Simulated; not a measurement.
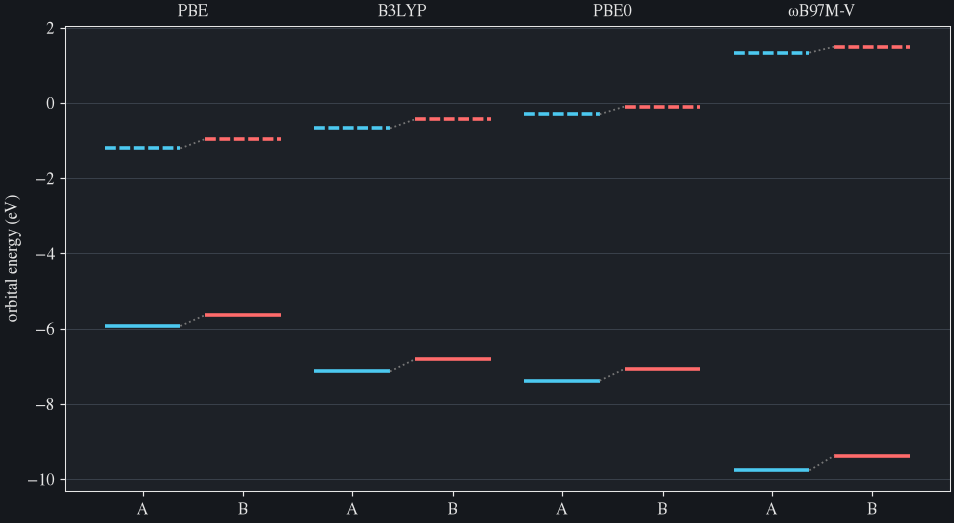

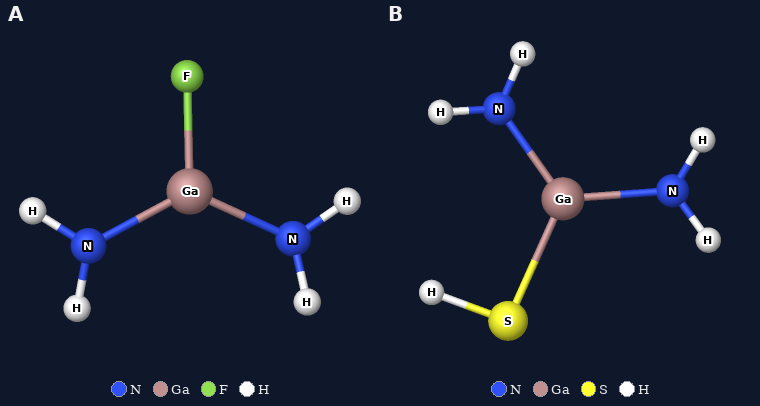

One change: A, GaN₂H₄F (SMILES [NH2][Ga]([NH2])[F]), becomes B, GaN₂H₅S (SMILES [NH2][Ga]([NH2])[SH]). F on Ga is replaced by SH. HOMO (solid) and LUMO (dashed) computed in def2-TZVPP at PBE0-D4/def2-TZVP geometries, both minima by their frequencies, gas phase. Empty levels above zero depend strongly on the basis.

Question: What does the change do to HOMO and LUMO?

Answer: PBE: the HOMO rises by 0.29 eV, the LUMO rises by 0.25 eV, and the separation goes from 4.72 to 4.68 eV. B3LYP: the HOMO rises by 0.33 eV, the LUMO rises by 0.24 eV, and the separation goes from 6.46 to 6.37 eV. PBE0: the HOMO rises by 0.31 eV, the LUMO rises by 0.21 eV, and the separation goes from 7.08 to 6.97 eV. ωB97M-V: the HOMO rises by 0.39 eV, the LUMO rises by 0.16 eV, and the separation goes from 11.10 to 10.87 eV.

Question: Do the functionals agree on the effect?

Answer: They agree on the direction for both levels; the HOMO shift lies between 0.29 and 0.39 eV and the LUMO shift between 0.16 and 0.25 eV, while the separations themselves differ by up to 6.4 eV between functionals.
